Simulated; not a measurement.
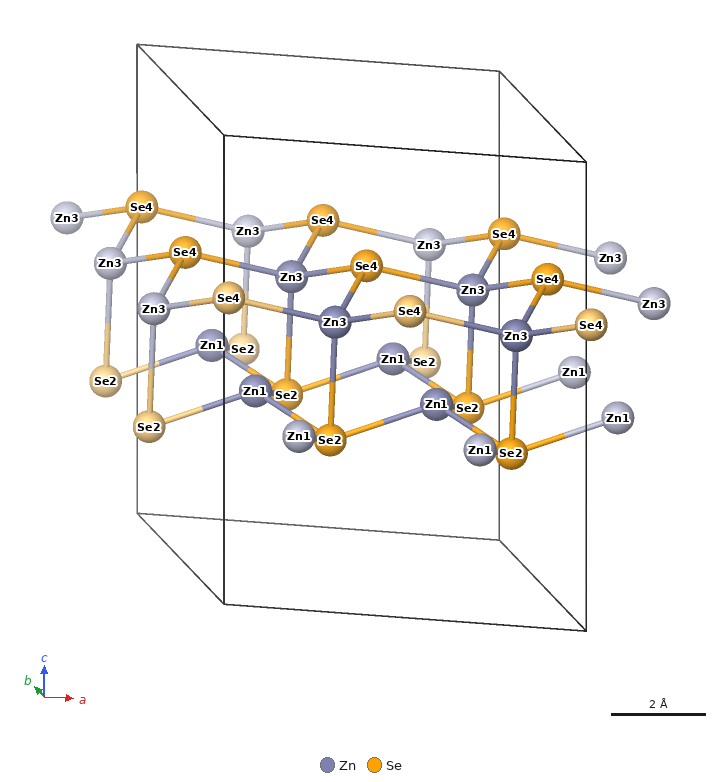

Fig. 1: The structure as given in the input (ball-and-stick view of the 2 × 2 repeat of the cell, with the vacuum cut short, seen slightly off an axis; neighbours outside the cell are drawn fainter; atoms are numbered from 1 in the order of the input). An atom can appear more than once, as a periodic image.

## ZnSe: geometry relaxation (part 1 of 2)

System: ZnSe (slab, 4 atoms in the cell).
Method: DFT PBE+D3(BJ), scalar-relativistic, plane waves, PAW, PAW set soft_1, no spin polarisation.

The input holds or restrains some coordinates. Forces given for the steps count only the free coordinates. Figures and captions count atoms from 1; the log counts them from 0 in places.

Input file:
```yaml
crystal:
  lattice:
    - [4.0653987219, 0.0, 0.0]
    - [-2.032699361, 3.5207385697, 0.0]
    - [0.0, 0.0, 18.0124953652]
  atoms:
    - { symbol: Zn, position: [0.3333333333, 0.6666666667, 0.2860983426] }
    - { symbol: Se, position: [0.6666666667, 0.3333333333, 0.2498265737] }
    - { symbol: Zn, position: [0.6666666667, 1.2222222222, 0.4011354672] }
    - { symbol: Se, position: [1.0, 0.8888888889, 0.4386499926] }
basis:
  ecutwfc: 420
kpoints:
  mp_grid: { grid: [9, 9, 1] }
hamiltonian:
  xc: pbe
  pseudopotentials: { kind: paw, paw: { folder: soft_1 } }
  dispersion: d3bj
scf:
  occupations: { method: gaussian, width: 0.05 }
output:
  forces: true
  eigenvalues: true
relax:
  adjacent_minimum: "off"
  f_tol: 0.003
  max_steps: 20
  constraints: [{ site: 1 }, { sites: [0, 2, 3], fix: xy }]
efield:
  axis: 3
  dipole_correction: true
  ramp_width: 0.04
```

Hardware: 1 thread of Intel Xeon (Granite Rapids), 32 GiB of memory available, shared host.

Launch command:
```bash
dft run input.yaml --threads 1 --pin off --max-ram 3072MiB --backend cpu --events-out ev --progress --plain --runs-dir out
```

What the program printed:
```
Engine: dft, x86_64-unknown-linux-gnu
Pseudopotentials: kind: paw
Pseudopotential: Zn, paw, valence charge 12, recommended cutoff 420 eV (normal), [file]
Pseudopotential: Se, paw, valence charge 16, recommended cutoff 420 eV (normal), [file]
Functional definition: PBE
  parameter kappa = 0.804
  parameter beta = 0.06672455060314922
  exchange = pbe_x(kappa = kappa, mu = beta*pi^2/3)
  correlation = pbe_c(beta = beta)
Crystal: 4 atoms, lattice volume = 257.817 Å³
Basis set: ecut = 420 eV, 5017 PW (Γ), exchange–correlation on 60×60×250 points (8 copies of the dense FFT grid, shifted against one another)
Bands: 34, of which v1, the nominal top of the filled ones, is band 28 counted from 1 (27 counted from 0)
Symmetry: 1 space group operations
Space group: P1 (ITA 1), of the structure as read, at distance tolerance 6.4e-5 Å
k-points: 41 of 81 (time reversal used)
Non-local potential: Zn, projectors of the file, l = 0: 2, l = 1: 2, l = 2: 3, l = 3: 1
Non-local potential: Se, projectors of the file, l = 0: 2, l = 1: 2, l = 2: 3, l = 3: 1
PAW form: soft (Blöchl's): semilocal exchange-correlation on the pseudo side does not see the compensation charge
PAW one-centre angular grid: Zn, 590 points (default); XC on 64 Gauss nodes
PAW one-centre angular grid: Se, 590 points (default); XC on 64 Gauss nodes
Initial density: superposition of atomic densities (neutral atoms: chi_scale 0, normalization atom)
Initial wavefunctions: pseudopotential atomic-orbital guess
Functional: x = pbe(κ = 0.804, μ = 0.2195149727645171), c = pbe(β = 0.06672455060314922)
SCF iter   1: F=—  HF=-17579.954070 eV  |F-HF|=—  |Δ(HF+E_count)|=         —  Δρ=2.40e-2  dr2=2.88e0  ethr=3.10e-3  p=0.000 e·Å  D=1.64e-6 V/Å  ΔV_dip=-0.00 eV  dr2_dipole=4.87e-2  V_vac-E_F(+/−)=5.29/5.29 eV  ⟨swp⟩=8.7  Hψ=7297  notcnv=0
efield: sawtooth ramp at fractional position 0.8242 (placed from the atoms, in the widest stretch of the axis that holds none; the zero of the levels goes with the place), width 0.0400; the density the first Hamiltonian is built on has a dipole p = 0.000 e·Å; the dipole correction subtracts the counter field D = 1.64e-6 V/Å, which shifts the + side's vacuum level by -0.00 eV against the − side's; the planar-averaged density in the ramp window peaks in size at 6.2e-6 e/Å³
preconditioner: auto → Resta (q_TF=auto, 2.115 Å⁻¹)  ε∞=2.9  [insulator: Δε(μ)=2.044 eV  Ē_g=10.067 eV  σ=0.050 eV  W_gap=1.00  n_scr=54 (ndim 8)  ℏωp=13.9 eV  f_vac=0.627  D(μ)=0.00/eV (n_scr^D=0)  ε∞_Penn≈2.9  vacuum switching on, ρ_ref=7.4e-3 e/Å³]
SCF iter   2: F=—  HF=-17579.224699 eV  |F-HF|=—  |Δ(HF+E_count)|=   7.29e-1  Δρ=1.41e-2  dr2=2.86e-1  ethr=3.10e-3  p=-0.068 e·Å  D=-4.79e-2 V/Å  ΔV_dip=0.86 eV  dr2_dipole=8.79e-4  V_vac-E_F(+/−)=5.85/4.98 eV  ⟨swp⟩=3.0  Hψ=2736  notcnv=0  defer=67
SCF iter   3: F=—  HF=-17579.150888 eV  |F-HF|=—  |Δ(HF+E_count)|=   7.38e-2  Δρ=5.33e-3  dr2=8.14e-2  ethr=5.10e-4  p=-0.059 e·Å  D=-4.14e-2 V/Å  ΔV_dip=0.75 eV  dr2_dipole=6.38e-4  V_vac-E_F(+/−)=5.65/4.90 eV  ⟨swp⟩=2.0  Hψ=2556  notcnv=0  defer=68
SCF iter   4: F=—  HF=-17579.136536 eV  |F-HF|=—  |Δ(HF+E_count)|=   1.44e-2  Δρ=3.14e-3  dr2=1.24e-2  ethr=1.45e-4  p=-0.066 e·Å  D=-4.65e-2 V/Å  ΔV_dip=0.84 eV  dr2_dipole=7.16e-7  V_vac-E_F(+/−)=5.66/4.82 eV  ⟨swp⟩=2.5  Hψ=2193  notcnv=0  defer=68
SCF iter   5: F=—  HF=-17579.137816 eV  |F-HF|=—  |Δ(HF+E_count)|=   1.28e-3  Δρ=6.99e-4  dr2=1.07e-3  ethr=2.22e-5  p=-0.068 e·Å  D=-4.79e-2 V/Å  ΔV_dip=0.86 eV  dr2_dipole=8.23e-5  V_vac-E_F(+/−)=5.63/4.77 eV  ⟨swp⟩=2.0  Hψ=2410  notcnv=0  defer=68
SCF iter   6: F=—  HF=-17579.137942 eV  |F-HF|=—  |Δ(HF+E_count)|=   1.26e-4  Δρ=2.73e-4  dr2=3.02e-4  ethr=1.91e-6  p=-0.065 e·Å  D=-4.53e-2 V/Å  ΔV_dip=0.82 eV  dr2_dipole=6.86e-5  V_vac-E_F(+/−)=5.60/4.79 eV  ⟨swp⟩=2.0  Hψ=2023  notcnv=0  defer=68
SCF iter   7: F=—  HF=-17579.137889 eV  |F-HF|=—  |Δ(HF+E_count)|=   5.27e-5  Δρ=8.76e-5  dr2=1.83e-5  ethr=5.39e-7  p=-0.066 e·Å  D=-4.67e-2 V/Å  ΔV_dip=0.84 eV  dr2_dipole=1.15e-6  V_vac-E_F(+/−)=5.61/4.77 eV  ⟨swp⟩=2.0  Hψ=1797  notcnv=0  defer=68
SCF iter   8: F=—  HF=-17579.137891 eV  |F-HF|=—  |Δ(HF+E_count)|=   2.17e-6  Δρ=4.10e-5  dr2=2.69e-6  ethr=3.27e-8  p=-0.066 e·Å  D=-4.65e-2 V/Å  ΔV_dip=0.84 eV  dr2_dipole=6.03e-8  V_vac-E_F(+/−)=5.61/4.77 eV  ⟨swp⟩=2.0  Hψ=2064  notcnv=0  defer=68
SCF iter   9: F=—  HF=-17579.137894 eV  |F-HF|=—  |Δ(HF+E_count)|=   2.74e-6  Δρ=2.34e-5  dr2=1.10e-6  ethr=4.80e-9  p=-0.066 e·Å  D=-4.64e-2 V/Å  ΔV_dip=0.84 eV  dr2_dipole=8.79e-8  V_vac-E_F(+/−)=5.61/4.77 eV  ⟨swp⟩=2.0  Hψ=2269  notcnv=0  defer=68
SCF iter  10: F=-17579.137894 eV  HF=-17579.137894 eV  |F-HF|=1.58e-7  |Δ(HF+E_count)|=   3.69e-8  Δρ=9.38e-6  dr2=1.75e-7  ethr=4.02e-10  p=-0.066 e·Å  D=-4.65e-2 V/Å  ΔV_dip=0.84 eV  dr2_dipole=1.55e-8  V_vac-E_F(+/−)=5.61/4.77 eV  ⟨swp⟩=12.6  Hψ=7696  notcnv=0
SCF 1 converged in 10 iterations: F = -17579.137894 eV  dr2 = 1.75e-7
  greatest PAW one-centre occupation: 1.000 electrons in one spin orbital (limit 2), on the Se atom at site 1 (counted from 0), in its partial waves of l = 2
relax step   1: F+E_penalty+E_count = -17579.13789391 eV  Δ(F+E_penalty+E_count) = +0.000e0 eV  max|allowed force component| = 6.912e-2 eV/Å  Δτ_max = 0.0000 Å  (10 SCF iters, dr2 threshold 2.25e-7 eV, accepted)
Initial density: handed on by an earlier stage of this run
Initial wavefunctions: those handed on with the density
iter 1 solved again at ethr=4.05e-6 eV; its pass at ethr=3.10e-3 eV (dr2=2.27e-3 eV) is discarded
SCF iter   1: F=—  HF=-17579.140500 eV  |F-HF|=—  |Δ(HF+E_count)|=         —  Δρ=1.06e-3  dr2=2.16e-3  ethr=4.05e-6  p=-0.066 e·Å  D=-4.65e-2 V/Å  ΔV_dip=0.84 eV  dr2_dipole=2.27e-4  V_vac-E_F(+/−)=5.60/4.76 eV  ⟨swp⟩=2.3  Hψ=5928  notcnv=0  defer=68
efield: sawtooth ramp at fractional position 0.8242 (handed on by an earlier solve), width 0.0400; the density the first Hamiltonian is built on has a dipole p = -0.066 e·Å; the dipole correction subtracts the counter field D = -4.65e-2 V/Å, which shifts the + side's vacuum level by +0.84 eV against the − side's; the planar-averaged density in the ramp window peaks in size at 2.1e-6 e/Å³
preconditioner: auto → Resta (q_TF=auto, 2.115 Å⁻¹)  ε∞=2.7  [insulator: Δε(μ)=1.348 eV  Ē_g=10.609 eV  σ=0.050 eV  W_gap=1.00  n_scr=54 (ndim 8)  ℏωp=13.9 eV  f_vac=0.631  D(μ)=0.00/eV (n_scr^D=0)  ε∞_Penn≈2.7  vacuum switching on, ρ_ref=8.2e-3 e/Å³]
SCF iter   2: F=—  HF=-17579.140376 eV  |F-HF|=—  |Δ(HF+E_count)|=   1.24e-4  Δρ=5.35e-4  dr2=4.29e-4  ethr=3.85e-6  p=-0.071 e·Å  D=-4.99e-2 V/Å  ΔV_dip=0.90 eV  dr2_dipole=3.55e-5  V_vac-E_F(+/−)=5.63/4.73 eV  ⟨swp⟩=2.0  Hψ=1448  notcnv=0  defer=68
SCF iter   3: F=—  HF=-17579.140425 eV  |F-HF|=—  |Δ(HF+E_count)|=   4.87e-5  Δρ=2.57e-4  dr2=1.50e-4  ethr=7.66e-7  p=-0.069 e·Å  D=-4.82e-2 V/Å  ΔV_dip=0.87 eV  dr2_dipole=1.96e-5  V_vac-E_F(+/−)=5.62/4.75 eV  ⟨swp⟩=2.2  Hψ=1835  notcnv=0  defer=68
SCF iter   4: F=—  HF=-17579.140435 eV  |F-HF|=—  |Δ(HF+E_count)|=   1.08e-5  Δρ=6.35e-5  dr2=8.76e-6  ethr=2.68e-7  p=-0.070 e·Å  D=-4.89e-2 V/Å  ΔV_dip=0.88 eV  dr2_dipole=1.01e-6  V_vac-E_F(+/−)=5.62/4.74 eV  ⟨swp⟩=2.1  Hψ=1824  notcnv=0  defer=68
SCF iter   5: F=—  HF=-17579.140438 eV  |F-HF|=—  |Δ(HF+E_count)|=   2.30e-6  Δρ=4.14e-5  dr2=2.66e-6  ethr=1.57e-8  p=-0.069 e·Å  D=-4.87e-2 V/Å  ΔV_dip=0.88 eV  dr2_dipole=3.24e-8  V_vac-E_F(+/−)=5.62/4.74 eV  ⟨swp⟩=2.0  Hψ=2477  notcnv=0  defer=68
SCF iter   6: F=—  HF=-17579.140437 eV  |F-HF|=—  |Δ(HF+E_count)|=   7.01e-7  Δρ=1.77e-5  dr2=4.79e-7  ethr=4.75e-9  p=-0.069 e·Å  D=-4.87e-2 V/Å  ΔV_dip=0.88 eV  dr2_dipole=1.60e-9  V_vac-E_F(+/−)=5.62/4.74 eV  ⟨swp⟩=2.0  Hψ=1966  notcnv=0  defer=68
iter 7 did not close the SCF: its close was put off until two iterations running show no level that it waits for move by more than its bar (scf_convergence_deferred on its scf_iter line)
SCF iter   7: F=-17579.140437 eV  HF=-17579.140437 eV  |F-HF|=2.39e-8  |Δ(HF+E_count)|=   1.55e-7  Δρ=3.57e-6  dr2=2.76e-8  ethr=5.33e-10  p=-0.069 e·Å  D=-4.87e-2 V/Å  ΔV_dip=0.88 eV  dr2_dipole=1.25e-10  V_vac-E_F(+/−)=5.62/4.74 eV  ⟨swp⟩=11.1  Hψ=6369  notcnv=0
iter 8 did not close the SCF: its close was put off until two iterations running show no level that it waits for move by more than its bar (scf_convergence_deferred on its scf_iter line)
SCF iter   8: F=-17579.140437 eV  HF=-17579.140437 eV  |F-HF|=2.87e-10  |Δ(HF+E_count)|=   3.19e-8  Δρ=8.74e-7  dr2=2.15e-9  ethr=4.93e-11  p=-0.069 e·Å  D=-4.86e-2 V/Å  ΔV_dip=0.88 eV  dr2_dipole=2.35e-11  V_vac-E_F(+/−)=5.62/4.74 eV  ⟨swp⟩=3.0  Hψ=5464  notcnv=0
SCF iter   9: F=-17579.140437 eV  HF=-17579.140437 eV  |F-HF|=1.06e-10  |Δ(HF+E_count)|=   1.35e-9  Δρ=2.39e-7  dr2=1.52e-10  ethr=3.84e-12  p=-0.069 e·Å  D=-4.86e-2 V/Å  ΔV_dip=0.88 eV  dr2_dipole=3.10e-12  V_vac-E_F(+/−)=5.62/4.74 eV  ⟨swp⟩=2.4  Hψ=4363  notcnv=0
SCF 2 converged in 9 iterations: F = -17579.140437 eV  dr2 = 1.52e-10
relax step   2: F+E_penalty+E_count = -17579.14043681 eV  Δ(F+E_penalty+E_count) = -2.543e-3 eV  max|allowed force component| = 6.583e-2 eV/Å  Δτ_max = 0.0572 Å  (9 SCF iters, dr2 threshold 2.99e-7 eV, accepted)
SCF iter   1: F=—  HF=-17579.141100 eV  |F-HF|=—  |Δ(HF+E_count)|=         —  Δρ=1.54e-4  dr2=5.57e-5  ethr=7.15e-7  p=-0.069 e·Å  D=-4.86e-2 V/Å  ΔV_dip=0.88 eV  dr2_dipole=2.42e-6  V_vac-E_F(+/−)=5.62/4.75 eV  ⟨swp⟩=3.0  Hψ=3384  notcnv=0  defer=68
efield: sawtooth ramp at fractional position 0.8242 (handed on by an earlier solve), width 0.0400; the density the first Hamiltonian is built on has a dipole p = -0.069 e·Å; the dipole correction subtracts the counter field D = -4.86e-2 V/Å, which shifts the + side's vacuum level by +0.88 eV against the − side's; the planar-averaged density in the ramp window peaks in size at 1.7e-6 e/Å³
preconditioner: auto → Resta (q_TF=auto, 2.115 Å⁻¹)  ε∞=2.7  [insulator: Δε(μ)=1.324 eV  Ē_g=10.612 eV  σ=0.050 eV  W_gap=1.00  n_scr=54 (ndim 8)  ℏωp=13.9 eV  f_vac=0.632  D(μ)=0.00/eV (n_scr^D=0)  ε∞_Penn≈2.7  vacuum switching on, ρ_ref=8.2e-3 e/Å³]
SCF iter   2: F=—  HF=-17579.141077 eV  |F-HF|=—  |Δ(HF+E_count)|=   2.33e-5  Δρ=7.61e-5  dr2=1.19e-5  ethr=9.94e-8  p=-0.069 e·Å  D=-4.83e-2 V/Å  ΔV_dip=0.87 eV  dr2_dipole=1.99e-7  V_vac-E_F(+/−)=5.62/4.75 eV  ⟨swp⟩=2.1  Hψ=2292  notcnv=0  defer=68
SCF iter   3: F=—  HF=-17579.141077 eV  |F-HF|=—  |Δ(HF+E_count)|=   8.51e-8  Δρ=3.94e-5  dr2=4.79e-6  ethr=2.12e-8  p=-0.069 e·Å  D=-4.85e-2 V/Å  ΔV_dip=0.87 eV  dr2_dipole=7.62e-7  V_vac-E_F(+/−)=5.62/4.75 eV  ⟨swp⟩=2.0  Hψ=2023  notcnv=0  defer=68
SCF iter   4: F=-17579.141076 eV  HF=-17579.141076 eV  |F-HF|=4.92e-8  |Δ(HF+E_count)|=   7.12e-7  Δρ=1.08e-5  dr2=2.29e-7  ethr=4.84e-10  p=-0.069 e·Å  D=-4.83e-2 V/Å  ΔV_dip=0.87 eV  dr2_dipole=1.42e-8  V_vac-E_F(+/−)=5.62/4.75 eV  ⟨swp⟩=10.2  Hψ=7478  notcnv=0
SCF 3 converged in 4 iterations: F = -17579.141076 eV  dr2 = 2.29e-7
relax step   3: F+E_penalty+E_count = -17579.14107629 eV  Δ(F+E_penalty+E_count) = -6.395e-4 eV  max|allowed force component| = 4.410e-2 eV/Å  Δτ_max = 0.0080 Å  (4 SCF iters, dr2 threshold 2.71e-7 eV, accepted)
SCF iter   1: F=—  HF=-17579.142005 eV  |F-HF|=—  |Δ(HF+E_count)|=         —  Δρ=3.95e-4  dr2=3.20e-4  ethr=7.48e-6  p=-0.069 e·Å  D=-4.83e-2 V/Å  ΔV_dip=0.87 eV  dr2_dipole=3.58e-7  V_vac-E_F(+/−)=5.63/4.76 eV  ⟨swp⟩=4.0  Hψ=3672  notcnv=0  defer=68
efield: sawtooth ramp at fractional position 0.8242 (handed on by an earlier solve), width 0.0400; the density the first Hamiltonian is built on has a dipole p = -0.069 e·Å; the dipole correction subtracts the counter field D = -4.83e-2 V/Å, which shifts the + side's vacuum level by +0.87 eV against the − side's; the planar-averaged density in the ramp window peaks in size at 1.2e-6 e/Å³
preconditioner: auto → Resta (q_TF=auto, 2.115 Å⁻¹)  ε∞=2.7  [insulator: Δε(μ)=1.329 eV  Ē_g=10.622 eV  σ=0.050 eV  W_gap=1.00  n_scr=54 (ndim 8)  ℏωp=13.9 eV  f_vac=0.632  D(μ)=0.00/eV (n_scr^D=0)  ε∞_Penn≈2.7  vacuum switching on, ρ_ref=8.2e-3 e/Å³]
SCF iter   2: F=—  HF=-17579.141966 eV  |F-HF|=—  |Δ(HF+E_count)|=   3.84e-5  Δρ=2.01e-4  dr2=8.22e-5  ethr=5.72e-7  p=-0.069 e·Å  D=-4.85e-2 V/Å  ΔV_dip=0.87 eV  dr2_dipole=1.11e-6  V_vac-E_F(+/−)=5.63/4.76 eV  ⟨swp⟩=2.0  Hψ=2424  notcnv=0  defer=68
SCF iter   3: F=—  HF=-17579.141978 eV  |F-HF|=—  |Δ(HF+E_count)|=   1.21e-5  Δρ=1.10e-4  dr2=2.64e-5  ethr=1.47e-7  p=-0.068 e·Å  D=-4.80e-2 V/Å  ΔV_dip=0.87 eV  dr2_dipole=2.11e-6  V_vac-E_F(+/−)=5.62/4.76 eV  ⟨swp⟩=2.0  Hψ=1994  notcnv=0  defer=68
SCF iter   4: F=—  HF=-17579.141975 eV  |F-HF|=—  |Δ(HF+E_count)|=   2.99e-6  Δρ=2.66e-5  dr2=1.67e-6  ethr=4.71e-8  p=-0.069 e·Å  D=-4.83e-2 V/Å  ΔV_dip=0.87 eV  dr2_dipole=6.30e-8  V_vac-E_F(+/−)=5.63/4.76 eV  ⟨swp⟩=2.0  Hψ=1982  notcnv=0  defer=68
SCF iter   5: F=-17579.141976 eV  HF=-17579.141976 eV  |F-HF|=1.29e-7  |Δ(HF+E_count)|=   4.32e-7  Δρ=8.51e-6  dr2=1.63e-7  ethr=1.56e-9  p=-0.069 e·Å  D=-4.82e-2 V/Å  ΔV_dip=0.87 eV  dr2_dipole=4.10e-9  V_vac-E_F(+/−)=5.63/4.76 eV  ⟨swp⟩=12.5  Hψ=7244  notcnv=0
SCF 4 converged in 5 iterations: F = -17579.141976 eV  dr2 = 1.63e-7
relax step   4: F+E_penalty+E_count = -17579.14197595 eV  Δ(F+E_penalty+E_count) = -8.997e-4 eV  max|allowed force component| = 8.101e-3 eV/Å  Δτ_max = 0.0210 Å  (5 SCF iters, dr2 threshold 8.73e-7 eV, accepted)
```

Cost: the PBE+D3(BJ) relaxation behind this (4 atoms in its input) needed 2 min of wall time on one thread of Intel Xeon 6975P-C (Granite Rapids). The machine was shared, and the program was a development build.
